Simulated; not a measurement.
# Puckered SnS bilayer from above and from the side

Puckered SnS bilayer; a = 4.178 Å and b = 4.042 Å in the plane. This is the relaxed structure, by PBE with D3(BJ) dispersion.

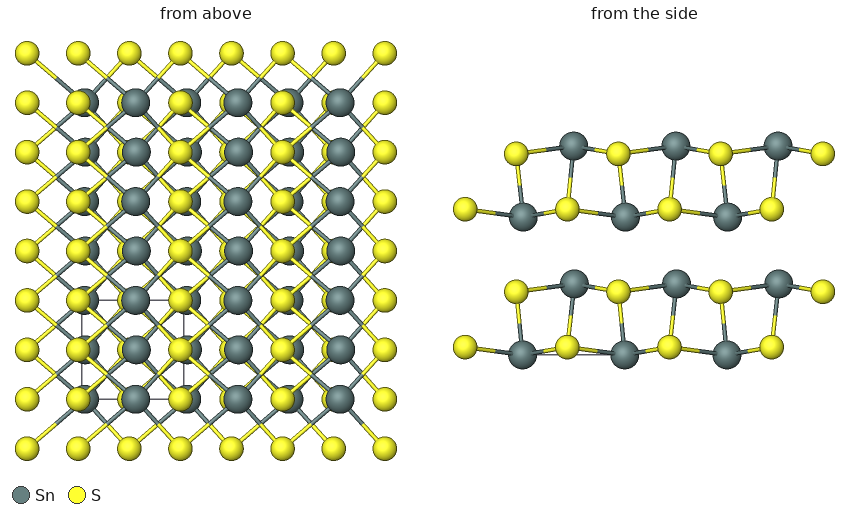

Two layers lie on one another. The gap between them, from the highest nuclei of one to the lowest of the next, measures 2.73 Å, and no bonds cross it. The closest atoms on its two sides are 3.44 Å apart. Around each Sn lie five S, at the corners of a distorted square pyramid, 2.59–3.13 Å away.

Cost of the run (cell relaxation, PBE-D3(BJ), SnS, 8 atoms, k-mesh 8×8×1, cutoff 420 eV): 4 min of wall time on 4 threads of Intel Xeon Platinum 8488C (Sapphire Rapids), shared host.
